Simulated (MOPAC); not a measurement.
## Excited-state calculation of SiNH5S (part 1 of 2)

The run: excited-state calculation of SiNH5S, SMILES N[SiH2]S. Method and program: INDO/S, RHF, COSMO solvent acetonitrile (MOPAC 23.2.5).

The geometry was optimised with PM7.

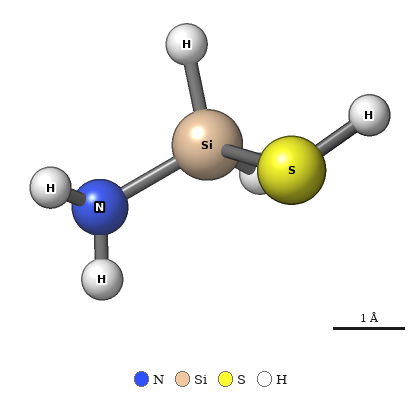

The input geometry (ball-and-stick view, seen at a tilt). Bond lengths as drawn: H–N 1.02 Å, H–S 1.36 Å, H–Si 1.46 Å, N–Si 1.76 Å and S–Si 2.16 Å.

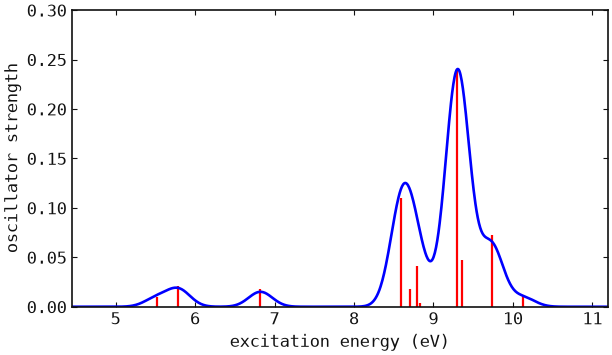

Computed excitations as sticks (degenerate states added up, dark ones marked on the axis), with a Gaussian envelope of 0.35 eV full width at half maximum, scaled to the tallest. Of the 11 states the lowest lies at 5.52 eV (f = 0.010); the strongest line is at 9.29 eV, or 133 nm (f = 0.241).

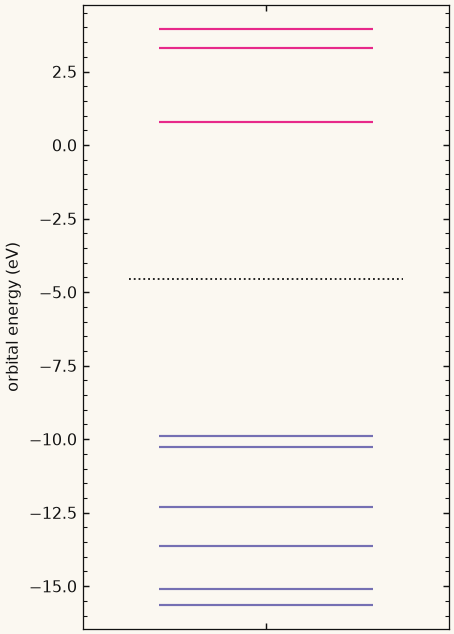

Orbital energies near the frontier; the dotted line parts filled from empty levels, and levels within 0.02 eV of each other stand side by side. Highest filled −9.89 eV, lowest empty 0.77 eV, 10.66 eV apart.

These pictures come from the run below.

Input file (input.mop):
```
C.I.=10 1SCF CHARGE=0 WRTCI=12 EPS=35.7 CIS N**2=1.806 MAXCI=800 INDO AUX(PRECISION=6) T=10M THREADS=1
H5NSSi charge 0

N     -0.785090 1     0.629369 1    -1.166420 1
Si     0.441954 1     0.138567 1     0.001171 1
S     -0.339213 1    -1.236595 1     1.465610 1
H     -1.166488 1    -0.081229 1    -1.798557 1
H     -1.554654 1     1.216947 1    -0.841486 1
H      0.955448 1     1.335334 1     0.667177 1
H      1.550935 1    -0.492469 1    -0.718671 1
H      0.714323 1    -1.475573 1     2.299641 1
```

Command:
```bash
mopac input.mop
```

Log:
```
MOPAC v23.2.5
INDO CALCULATION RESULTS

 *  INDO       - The INDO Hamiltonian to be used
 *  MAXCI =  800 maximum CI states computed
 *  WRTCI =   12 maximum CI states printed
 *  CIS        - C.I. USES 1 ELECTRON EXCITATIONS ONLY
 *
 *
 *
 *                 CHARGE ON SYSTEM = 0
 *
 *
 *
 *  C.I.=10    - 10 M.O.S TO BE USED IN C.I.
 *  EPS=35.7   - USE COSMO IMPLICIT SOLVATION MODEL
 *  N**2=1.806 - USED IN COSMO-CI
 *  1SCF       - DO 1 SCF AND THEN STOP
 *  THREADS=1  - MULTI-THREADING NOT USED
 *  AUX        - OUTPUT AUXILIARY INFORMATION
 *  WARNING: Specified print options may not behave as expected with INDO
C.I.=10 1SCF CHARGE=0 WRTCI=12 EPS=35.7 CIS N**2=1.806 MAXCI=800 INDO AUX(PRECISION=6) T=10M THREADS=1
 H5NSSi charge 0

   ATOM   CHEMICAL          X               Y               Z
  NUMBER   SYMBOL      (ANGSTROMS)     (ANGSTROMS)     (ANGSTROMS)

     1       N         -0.78509000  *   0.62936900  *  -1.16642000  *
     2      Si          0.44195400  *   0.13856700  *   0.00117100  *
     3       S         -0.33921300  *  -1.23659500  *   1.46561000  *
     4       H         -1.16648800  *  -0.08122900  *  -1.79855700  *
     5       H         -1.55465400  *   1.21694700  *  -0.84148600  *
     6       H          0.95544800  *   1.33533400  *   0.66717700  *
     7       H          1.55093500  *  -0.49246900  *  -0.71867100  *
     8       H          0.71432300  *  -1.47557300  *   2.29964100  *

          CARTESIAN COORDINATES

    NO.       ATOM           X           Y           Z

     1         N         -0.7851      0.6294     -1.1664
     2        Si          0.4420      0.1386      0.0012
     3         S         -0.3392     -1.2366      1.4656
     4         H         -1.1665     -0.0812     -1.7986
     5         H         -1.5547      1.2169     -0.8415
     6         H          0.9554      1.3353      0.6672
     7         H          1.5509     -0.4925     -0.7187
     8         H          0.7143     -1.4756      2.2996

           Empirical Formula: H5 N Si S  =     8 atoms

      MOLECULAR POINT GROUP   :   Cs

      RHF CALCULATION, NO. OF DOUBLY OCCUPIED LEVELS = 10

 Summary of symmetry occupancy in each shell:

 SHELL
    1   10
    v    7
 TOTAL  17

                     MOLECULAR ORBITALS

    ROOT NO.    1           2           3           4           5           6

           -36.37635   -25.52237   -20.14293   -18.42634   -15.64397   -15.11210

  S  N   1   0.77028    -0.10904    -0.05220    -0.00119    -0.09343     0.12277
 PX  N   1  -0.07517     0.06408     0.36492    -0.16633    -0.42520     0.29627
 PY  N   1  -0.04788    -0.02185    -0.02552     0.54174     0.11796     0.08027
 PZ  N   1   0.03566     0.05387     0.19040     0.39650    -0.34450    -0.00244

  S Si   2   0.27571     0.35675     0.57910    -0.00355     0.09367    -0.10393
 PX Si   2  -0.16489     0.00094     0.10383    -0.06511     0.51473     0.09671
 PY Si   2   0.05306    -0.12966     0.13439     0.21986    -0.00959     0.27246
 PZ Si   2  -0.13915     0.17054    -0.13079     0.16473     0.23273    -0.31363

  S  S   3   0.06305     0.78132    -0.31121     0.00066    -0.20918    -0.09804
 PX  S   3   0.00007     0.15247    -0.03416    -0.01059     0.22905     0.24064
 PY  S   3   0.02306     0.05472     0.09541     0.03712     0.01277    -0.32809
 PZ  S   3  -0.02993     0.00057    -0.14499     0.03752     0.08655     0.55591

  S  H   4   0.35943    -0.07051    -0.18424    -0.43793     0.18471    -0.07858

  S  H   5   0.36115    -0.07199    -0.17943     0.44023     0.17636    -0.08951

  S  H   6   0.05923     0.12878     0.32505     0.16458     0.28900     0.03745

  S  H   7   0.05840     0.12871     0.32280    -0.16220     0.28828     0.03382

  S  H   8   0.01100     0.35701    -0.20434     0.00641     0.11910     0.44387

    ROOT NO.    7           8           9          10          11          12

           -13.64272   -12.31234   -10.27225    -9.88734     0.77201     3.28528

  S  N   1   0.00298    -0.02334     0.00126    -0.21973    -0.15512     0.05890
 PX  N   1  -0.05587    -0.03434    -0.00256    -0.44562    -0.08629     0.04863
 PY  N   1   0.20895    -0.15700     0.02566    -0.54347     0.09708     0.02104
 PZ  N   1   0.13971     0.20797     0.00507     0.55655    -0.16623    -0.00811

  S Si   2  -0.00220     0.09135    -0.00061     0.03653     0.63109    -0.13241
 PX Si   2   0.15454    -0.26527     0.03602     0.01385    -0.04616    -0.27776
 PY Si   2  -0.44827    -0.20407    -0.09784     0.09446    -0.11514    -0.26131
 PZ Si   2  -0.34809     0.13674    -0.07533    -0.12653     0.13396     0.22258

  S  S   3   0.00604    -0.35661     0.00129    -0.00938    -0.17852    -0.27415
 PX  S   3   0.05942     0.66697    -0.27145    -0.14620    -0.23660    -0.48376
 PY  S   3  -0.19528     0.30884     0.74380    -0.18557    -0.26199    -0.06577
 PZ  S   3  -0.13673    -0.08651     0.55477     0.19039     0.23693    -0.14732

  S  H   4  -0.18044    -0.02054    -0.02147     0.08282     0.04693    -0.03364

  S  H   5   0.17985    -0.01286     0.02134     0.08299     0.04727    -0.03197

  S  H   6  -0.47820    -0.15369    -0.15151     0.07811    -0.37216     0.22854

  S  H   7   0.48344    -0.13282     0.15554     0.09055    -0.37105     0.22673

  S  H   8  -0.00168     0.27311    -0.00055     0.03720     0.08114     0.58323

    ROOT NO.   13          14          15          16          17

             3.95113     4.16844     4.68379     8.22170     8.35526

  S  N   1   0.00619    -0.00421     0.51742    -0.15388    -0.02052
 PX  N   1   0.00752     0.02512    -0.03632     0.54395     0.22417
 PY  N   1  -0.01781     0.04447    -0.16149     0.01265    -0.52916
 PZ  N   1  -0.01268    -0.04908     0.20044     0.34251    -0.35126

  S Si   2  -0.00242    -0.03787    -0.04552    -0.11215    -0.01302
 PX Si   2  -0.19246    -0.44088     0.42748     0.30595     0.02664
 PY Si   2   0.56444    -0.35434    -0.18092    -0.14145     0.01166
 PZ Si   2   0.44806     0.24769     0.40675     0.30842     0.05548

  S  S   3   0.00018     0.01095    -0.02320    -0.01908    -0.00202
 PX  S   3   0.01511     0.17011    -0.04175    -0.02738    -0.00214
 PY  S   3  -0.04271    -0.27092    -0.08386    -0.04146    -0.00737
 PZ  S   3  -0.01664     0.44816     0.09511     0.04405     0.00261

  S  H   4   0.04092    -0.00848    -0.34567     0.46337    -0.46930

  S  H   5  -0.04887    -0.00471    -0.34112     0.34058     0.56691

  S  H   6  -0.46167     0.25302    -0.10101    -0.05159    -0.01136

  S  H   7   0.47263     0.23205    -0.11109    -0.05360    -0.00082

  S  H   8  -0.01065    -0.43702    -0.07050    -0.02512    -0.00274

 Reference determinate nber   1 is ALPHA 1 -  10
 SINGLE excitations FROM orbs   6 to  10 INTO orbs  11 to  15

 CI excitations=   26:        = 26
 The lowest   26 spin-adapted configurations of multiplicity=  1
     sym   eV   cm**-1 -dets- dipole oscilator X FRAG ....Excitations named from first reference determinate
                       tot  #  Debye  strength

   1      0.000      0.  1  1  1.8762 0.000000 0  0 (    )->(       )
   2      6.118  49345.  1  1  7.1568 0.000327 1  1 (   9)->(  11   )
   3      6.248  50393.  1  1  7.5676 0.061077 1  1 (  10)->(  11   )
   4      7.480  60334.  1  1  2.5986 0.062589 1  1 (   9)->(  12   )
   5      8.688  70075.  1  1  3.9017 0.009549 1  1 (   9)->(  14   )
   6      8.799  70966.  1  1  6.1705 0.129993 1  1 (   8)->(  11   )
   7      8.816  71105.  1  1  2.1954 0.079295 1  1 (  10)->(  15   )
   8      9.237  74504.  1  1  6.7300 0.010067 1  1 (  10)->(  13   )
   9      9.269  74761.  1  1 12.9126 0.101325 1  1 (  10)->(  12   )
  10      9.992  80587.  1  1 10.5592 0.120815 1  1 (  10)->(  14   )
  11     10.201  82275.  1  1  3.6491 0.061179 1  1 (   7)->(  11   )
  12     10.207  82326.  1  1  9.9414 0.069718 1  1 (   9)->(  13   )
  13     10.534  84959.  1  1  2.9418 0.072577 1  1 (   8)->(  12   )
  14     11.008  88788.  1  1 12.1715 0.001043 1  1 (   9)->(  15   )
  15     11.410  92030.  1  1  3.1754 0.361794 1  1 (   8)->(  14   )
  16     11.779  95006.  1  1  4.6085 0.124358 1  1 (   6)->(  11   )
  17     11.928  96205.  1  1  9.0832 0.098777 1  1 (   8)->(  13   )
  18     12.679 102260.  1  1  8.2955 0.065056 1  1 (   7)->(  12   )
  19     12.869 103793.  1  1 10.7535 0.091918 1  1 (   8)->(  15   )
  20     13.238 106775.  1  1  6.5224 0.162295 1  1 (   7)->(  14   )
  21     13.387 107973.  1  1  7.2130 0.020067 1  1 (   7)->(  15   )
  22     13.514 108997.  1  1  0.8408 0.390270 1  1 (   7)->(  13   )
  23     13.794 111253.  1  1  1.4388 0.305734 1  1 (   6)->(  12   )
  24     14.595 117719.  1  1  7.3315 0.019487 1  1 (   6)->(  13   )
  25     15.604 125858.  1  1  1.3047 0.372803 1  1 (   6)->(  14   )
  26     15.649 126216.  1  1 10.1578 0.143930 1  1 (   6)->(  15   )

 COSMO corrections to state energies
 State    Diag E (eV)   Uncorr E (eV)   Final E (eV)
     1        0.00000        0.00000        0.00000
     2        5.49223        5.74000        5.51523
     3        5.77975        6.08369        5.79101
     4        6.80030        6.91257        6.82314
     5        8.36985        8.66022        8.59725
     6        8.45704        8.86534        8.70284
     7        8.74381        8.83502        8.79145
     8        8.81929        9.20311        8.83506
     9        9.20228        9.52774        9.29377
    10        9.33681        9.46616        9.36238
    11        9.72674       10.20094        9.73078
    12       10.08282       10.13961       10.12545
    13       10.51773       10.72643       10.68256
    14       10.52328       10.99843       10.64109
    15       11.18360       11.30845       11.24792
    16       11.50183       11.83527       11.57896
    17       12.01364       12.11559       12.05817
    18       12.34166       12.62522       12.42686
    19       12.51523       12.88358       12.54267
    20       13.23900       13.41148       13.28771
    21       13.36703       13.55065       13.41834
    22       13.44943       13.47229       13.46201
    23       14.00932       14.03499       14.01715
    24       14.30551       14.63349       14.30649
    25       15.26867       15.56761       15.31588
    26       16.15455       16.24459       16.20538

 Depression of ground-state after CI=          0. cm**-1 Energy=   550.7373487 eV
 Dipole moment=  1.786429  0.420797  0.389554 tot=  1.876207 Debyes

  CI trans.  energy frequency wavelength oscillator--------- polarization---------  dipole  ------ components-----
 st.  symm.    eV      cm - 1       nm      strength       x          y         z       moment     x       y       z
```

Run time: the MOPAC run behind this (8 atoms in its input) took 0.04 s (wall time) on one thread of Intel Xeon Platinum 8259CL (Skylake/Cascade Lake). The host was shared with other jobs.
